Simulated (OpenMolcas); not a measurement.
# Si5H12 (SMILES [SiH3][Si]([SiH3])([SiH3])[SiH3]), step by step, part 2 of 3

OpenMolcas 26.06.

## Step 5: An energy scan at SC-NEVPT2(2,2)/ANO-R1 (sfX2C, RICD fitting, pt2 variant SC-NEVPT2) (run 4)

step4.input

```
>>> EXPORT MOLCAS_PRINT=2
>>> COPY $CurrDir/step2.RasOrb $Project.RasOrb
>>> ForEach K in (1, 2, 3, 4, 5, 6, 7, 8, 9)

&GATEWAY
 Coord=$CurrDir/point$K.xyz
 Basis=ANO-R1
 Group=NoSym
 RICD

&SEWARD

&RASSCF
 FileOrb=$Project.RasOrb
 Spin=1
 Nactel=2 0 0
 Inactive=40
 Ras2=2
 OrbListing=Nothing

&CASPT2
 SC-NEVPT2
 Frozen=25
>>> EndDo
```

Run with:

```sh
export MOLCAS_MEM=1860
pymolcas step4.input > step4.log
```

Standard output:

```text
--- Start Module: gateway ---

                                              &GATEWAY

                       available to each process: 1.9 GB of memory, 1 thread

++    Symmetry information:
      ---------------------

                    Character Table for C1

                             E
                    a        1  x, y, xy, Rz, z, xz, Ry, yz, Rx, I
--

++    Basis set information:
      ----------------------

      Basis set label: SI.ANO-R...4S3P1D.

      Electronic valence basis set:
      ------------------
      Associated Effective Charge  14.000000 au
      Associated Actual Charge     14.000000 au
      Nuclear Model: Finite nucleus - Gaussian distribution
        Gaussian exponent, Xi/bohr**(-2):  4.34677E+08

      Shell  nPrim  nBasis  Cartesian Spherical Contaminant
         s      16       4        X
         p      11       3        X
         d       7       1                 X

      Basis set label: H.ANO-R...2S1P.

      Electronic valence basis set:
      ------------------
      Associated Effective Charge   1.000000 au
      Associated Actual Charge      1.000000 au
      Nuclear Model: Finite nucleus - Gaussian distribution
        Gaussian exponent, Xi/bohr**(-2):  2.12482E+09

      Shell  nPrim  nBasis  Cartesian Spherical Contaminant
         s       7       2        X
         p       4       1        X
--

++    Molecular structure info:
      -------------------------

                    ************************************************
                    **** Cartesian Coordinates / bohr, angstrom ****
                    ************************************************

     Center  Label                x              y              z                     x              y              z
        1      SI1             -0.634852       1.983704      -3.377077             -0.335949       1.049731      -1.787072
        2      SI2             -0.003590      -0.002079       0.004724             -0.001900      -0.001100       0.002500
        3      SI3              4.186688       0.555202       1.274242              2.215500       0.293800       0.674300
[... 13 lines of this table left out ...]
       17      H17             -2.245562       4.278340       3.557787             -1.188300       2.264000       1.882700

                    *************************************************
                    **** InterNuclear Distances / bohr, angstrom ****
                    *************************************************

     Atom centers         bohr        angstrom
   12 H12       4 SI4     2.811551        1.487809
   15 H15       5 SI5
   11 H11       3 SI3     2.811580        1.487824
    9 H9        3 SI3     2.811648        1.487860
   14 H14       4 SI4
    6 H6        1 SI1     2.811732        1.487905
    8 H8        1 SI1
   10 H10       3 SI3
   16 H16       5 SI5
    7 H7        1 SI1     2.811818        1.487950
   17 H17       5 SI5
   13 H13       4 SI4     2.811941        1.488015
    2 SI2       1 SI1     3.972204        2.102000
    3 SI3       2 SI2     4.413692        2.335625
[... 5 lines of this table left out ...]
    7 H7        6 H6      4.569243        2.417939
    8 H8        7 H7
   16 H16      15 H15
   11 H11      10 H10     4.569274        2.417956
    8 H8        6 H6      4.569312        2.417976
   11 H11       9 H9      4.569325        2.417983
[... 5 lines of this table left out ...]
    8 H8        2 SI2     5.605749        2.966434
--

            Nuclear Potential Energy            508.76050117 au

--- Stop Module: gateway /rc=_RC_ALL_IS_WELL_ ---

--- Start Module: seward ---

                                              &SEWARD

                       available to each process: 1.9 GB of memory, 1 thread

               SEWARD will generate:
                  Multipole Moment integrals up to order  2
                  Kinetic Energy integrals
                  Nuclear Attraction integrals (finite nuclei - Gaussian type)
                  One-Electron Hamiltonian integrals
                  Velocity integrals
                  Relativistic X2C integrals
                  Orbital angular momentum around (  0.0118  -0.0458   0.0813 )
                  Velocity quadrupole around (  0.0118  -0.0458   0.0813 )
                  Atomic mean-field integrals
                  RI decomposed two-electron repulsion integrals stored Cholesky style
                   - acCD auxiliary basis
                   - CD Threshold:   1.00E-04

                   Integrals are discarded if absolute value <: 1.00E-14
                   Integral cutoff threshold is set to       <: 1.00E-16

            Nuclear Potential Energy            508.76050117 au

      Basis set specifications :
      Symmetry species         a
      Basis functions          150

--- Stop Module: seward /rc=_RC_ALL_IS_WELL_ ---
--- Module seward spent 13 seconds ---

--- Start Module: rasscf ---

                                              &RASSCF

                       available to each process: 1.9 GB of memory, 1 thread

      Header of the ONEINT file:
      --------------------------

      OrdInt status: non-squared

[... 79 lines left out ...]
                                         RASSCF iterations: Energy and convergence statistics
[... 23 lines left out ...]
      conf/sym  11     Coeff  Weight
[... 24 lines left out ...]
      Final state energy(ies):
[... 120 lines left out ...]
      Spin density orbitals for root   1 are written to the SPDORB.1 file
[... 93 lines left out ...]
      Reference energy:       -1454.6897467342
[... 16 lines left out ...]
      Total energy:           -1455.1869790825
[... 254 lines left out ...]
      Convergence after 10 iterations
[... 16 lines left out ...]
      Natural orbitals and occupation numbers for root  1
[... 23 lines left out ...]
::    RASSCF root number  1 Total energy:  -1454.71326813
[... 129 lines left out ...]
 ###    WARNING: User changed nr of frozen orbitals.                         ###
[... 84 lines left out ...]
      Total energy:           -1455.2073115301
[... 15 lines left out ...]
      Reference weight:           0.80628
[... 261 lines left out ...]
      Note: transformation to natural orbitals
[... 12 lines left out ...]
      *                                                    Final results                                                     *
[... 20 lines left out ...]
      Von Neumann Entropy (Root   1) =  0.09902
[... 174 lines left out ...]
      Imaginary shift                            0.00
[... 40 lines left out ...]
      Reference weight:           0.80600
[... 27 lines left out ...]
::    SC-NEVPT2 Root  1     Total energy:  -1455.20288299
[... 250 lines left out ...]
      printout of CI-coefficients larger than  0.05 for root  1
[... 12 lines left out ...]
++    Final optimization conditions:
[... 51 lines left out ...]
      Dipole Moment (debye):
[... 158 lines left out ...]
 Compute H0 matrices for state    1
[... 29 lines left out ...]
  FINAL SC-NEVPT2 RESULT:
[... 180 lines left out ...]
      Nuclear repulsion energy =  461.32280781
[... 91 lines left out ...]
      energy=   -1454.657602
[... 15 lines left out ...]
      RASSCF energy for state  1                  -1454.65760154
[... 129 lines left out ...]
      Natural orbitals for root   1 are written to the RASORB.1 file
[... 92 lines left out ...]
  FINAL PC-NEVPT2 RESULT:
[... 15 lines left out ...]
      Reference energy:       -1454.6576015383
[... 247 lines left out ...]
                                         RASSCF iterations: Energy and convergence statistics
[... 23 lines left out ...]
      conf/sym  11     Coeff  Weight
[... 24 lines left out ...]
      Final state energy(ies):
[... 120 lines left out ...]
      Spin density orbitals for root   1 are written to the SPDORB.1 file
[... 93 lines left out ...]
      Reference energy:       -1454.6311900311
[... 16 lines left out ...]
      Total energy:           -1455.1147933847
[... 254 lines left out ...]
      Convergence after 11 iterations
[... 16 lines left out ...]
      Natural orbitals and occupation numbers for root  1
[... 23 lines left out ...]
::    RASSCF root number  1 Total energy:  -1454.61979466
[... 129 lines left out ...]
 ###    WARNING: User changed nr of frozen orbitals.                         ###
[... 84 lines left out ...]
      Total energy:           -1455.1013441848
[... 15 lines left out ...]
      Reference weight:           0.80740
[... 260 lines left out ...]
      Note: transformation to natural orbitals
[... 12 lines left out ...]
      *                                                    Final results                                                     *
[... 20 lines left out ...]
      Von Neumann Entropy (Root   1) =  0.99301
[... 174 lines left out ...]
      Imaginary shift                            0.00
[... 40 lines left out ...]
      Reference weight:           0.80779
[... 27 lines left out ...]
::    SC-NEVPT2 Root  1     Total energy:  -1455.09771645
[... 251 lines left out ...]
      printout of CI-coefficients larger than  0.05 for root  1
[... 12 lines left out ...]
++    Final optimization conditions:
[... 51 lines left out ...]
      Dipole Moment (debye):
[... 63 lines left out ...]
      NBO located      0.992 non-bonded electrons on atom SI3
      NBO located      0.992 non-bonded electrons on atom SI3
      NBO located      0.974 non-bonded electrons on atom SI4
      NBO located      1.000 non-bonded electrons on atom SI4
      NBO located      0.999 non-bonded electrons on atom SI4
      NBO located      0.992 non-bonded electrons on atom SI4
      NBO located      0.992 non-bonded electrons on atom SI4
      NBO located      0.974 non-bonded electrons on atom SI5
      NBO located      1.000 non-bonded electrons on atom SI5
      NBO located      0.999 non-bonded electrons on atom SI5
      NBO located      0.992 non-bonded electrons on atom SI5
      NBO located      0.992 non-bonded electrons on atom SI5
      The remaining    3.146 electrons are to be considered as diffuse
--

--

      Average orbitals are written to the RASORB file
      Natural orbitals for root   1 are written to the RASORB.1 file
      Spin density orbitals for root   1 are written to the SPDORB.1 file

--- Stop Module: rasscf /rc=_RC_ALL_IS_WELL_ ---
--- Module rasscf spent 13 seconds ---

--- Start Module: caspt2 ---

                                              &CASPT2

                       available to each process: 1.9 GB of memory, 1 thread

 ###############################################################################
 ###    WARNING: User changed nr of frozen orbitals.                         ###
 ###############################################################################

++    Wave function specifications:
      -----------------------------

      Number of closed shell electrons          30
      Number of electrons in active shells       2
      Max number of holes in RAS1 space          0
      Max number of electrons in RAS3 space      0
      Number of inactive orbitals               15
      Number of active orbitals                  2
      Number of secondary orbitals             108
      Spin quantum number                      0.0
      State symmetry                             1
      Number of CSFs                             3
      Number of CASSCF root(s) available         1
      NEVPT2 state passed to geometry opt.       1
      A file JOBMIX will be created
      This is a CASSCF or RASSCF reference function
--

++    Orbital specifications:
      -----------------------

      Symmetry species                           1
                                                 a
      Frozen orbitals                           25
      Inactive orbitals                         15
      Active orbitals                            2
      Secondary orbitals                       108
      Deleted orbitals                           0
      Number of basis functions                150
--

++    NEVPT2 specifications:
      ----------------------

      Type of calculation                        SS-NEVPT2
      Internal contraction for energies          partially and strongly contracted
                                                 (PC-NEVPT2 and SC-NEVPT2)
      Denominator threshold for SC-NEVPT2        1.00E-09
      Fock operator                              state-specific
      0th-order Hamiltonian                      DYALL
      IPEA shift                                 0.00
      Real shift                                 0.00
      Imaginary shift                            0.00
      The input orbitals will be transformed to quasi-canonical
--

--------------------------------------------------------------------------------
 Estimated memory requirements:
  POLY3 :                   250070
  RHS:                     1725140
  SIGMA :                  1662640
  PRPCTL:                        0
 Available workspace:    232475868

++ NEVPT2 computation for group   1

********************************************************************************
 Multi-State initialization phase begins for group   1
--------------------------------------------------------------------------------
********************************************************************************
 Compute H0 matrices for state    1
--------------------------------------------------------------------------------
--------------------------------------------------------------------------------
 H0 matrices have been computed.

********************************************************************************
  NEVPT2 EQUATION SOLUTION
--------------------------------------------------------------------------------

  Total nr of NEVPT2 parameters:
   Before reduction:     1749375
   After  reduction:     1724262

 Variance of |WF0>:       1.1313449934
-----------------------------------------------------------------------------------------------------------------------------

  FINAL PC-NEVPT2 RESULT:

      Reference energy:       -1454.6167441095
      E2 (Non-variational):      -0.4803939652
      E2 (Variational):          -0.4803939652
      Total energy:           -1455.0971380746
      Residual norm:              0.0000000000
      Reference weight:           0.80792

      Contributions to the PC-NEVPT2 correlation energy
      Active & Virtual Only:         -0.0000065971
      One Inactive Excited:          -0.0449576022
      Two Inactive Excited:          -0.4354297659

  FINAL SC-NEVPT2 RESULT:

      Reference energy:       -1454.6167441095
      E2 (Non-variational):      -0.4803942626
      E2 (Variational):          -0.4803942626
      Total energy:           -1455.0971383721
      Residual norm:              0.0000000000
      Reference weight:           0.80792

      Contributions to the SC-NEVPT2 correlation energy
      Active & Virtual only:         -0.0000066708
      One Inactive Excited:          -0.0449578132
      Two Inactive Excited:          -0.4354297786

   (Skip denominator check etc. with SC-NEVPT2 wavefunction)

   (Skipping property calculation,
    use PROP keyword to activate)
--

  Total SC-NEVPT2 energies:
::    SC-NEVPT2 Root  1     Total energy:  -1455.09713837

  A NEW JOBIPH FILE NAMED 'JOBMIX' IS PREPARED.
********************************************************************************
--- Stop Module: caspt2 /rc=_RC_ALL_IS_WELL_ ---
--- Module caspt2 spent 4 seconds ---

>>> END FOREACH

.##################.
.# Happy landing! #.
.##################.

    Timing: Wall=354.99 User=338.48 System=14.63
```

It took 5.9 min on 1 thread of AMD EPYC 7R43 (Zen 3), shared host; peak memory 0.2 GiB.

The scan, from its lowest point:

| Si2–Si1 (Å) | energy (kJ/mol) |
| --- | --- |
| 2.102 | 53.3 |
| 2.336 | 0.0 |
| 2.569 | 11.5 |
| 2.920 | 73.6 |
| 3.387 | 165.5 |
| 3.971 | 242.8 |
| 4.672 | 278.2 |
| 5.606 | 287.7 |
| 7.007 | 289.2 |

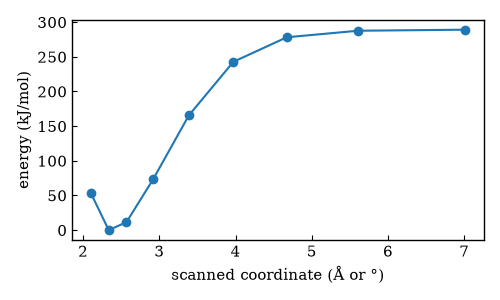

Energy along the scan.

(Part 2 of 3 ends here.)
